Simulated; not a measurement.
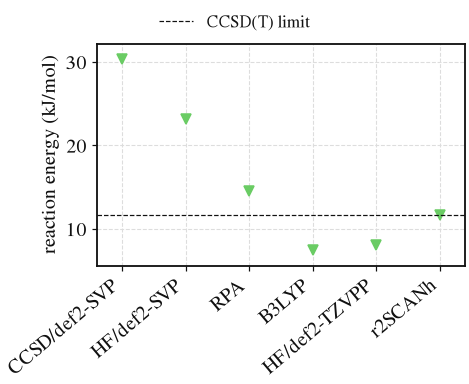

Electronic reaction energy of C₂H₇NTe (CNC[TeH]) + HCl (Cl) → CH₃ClTe (ClC[TeH]) + CH₅N (CN) (SMILES in brackets) at several levels (functionals in def2-TZVPP unless a basis is named), isolated molecules at PBE0-D4 triple-zeta geometries, minima by their frequencies, no zero-point or thermal terms. The line is frozen-core CCSD(T) at the basis limit (MP2 extrapolated from triple and quadruple zeta, plus CCSD(T) less MP2 in a smaller set). RPA holds a correlation term that converges slowly with the basis, so part of the distance to the limit is basis error. The distance of CCSD/def2-SVP and HF/def2-SVP to the limit includes basis error. Core potentials past Kr. The limit lies 4.8 kJ/mol from CCSD(T)/def2-TZVPP, so the line itself is uncertain by a part of that.

Question: What do zero-point energy and temperature add?

Answer: Zero-point change 7.5 kJ/mol; at 298.15 K and 1 bar the CCSD(T) limit plus thermal terms gives an enthalpy of reaction of 17.5 and a free energy of 10.7 kJ/mol (harmonic PBE0-D4 modes, ideal gas).

Question: Give the values.

Answer:
```
        level  kJ/mol  less CCSD(T) limit
CCSD/def2-SVP    30.3                18.7
  HF/def2-SVP    23.1                11.4
          RPA    14.5                 2.8
        B3LYP     7.4                −4.3
HF/def2-TZVPP     8.1                −3.6
      r2SCANh    11.6                −0.1
CCSD(T) limit    11.7                 0.0
```

Known limits of this run: outer-core shells are correlated without core-valence functions, which makes the correlated values less sure; spin-orbit coupling is left out, and with Te it can shift these values; one conformer of each flexible molecule.
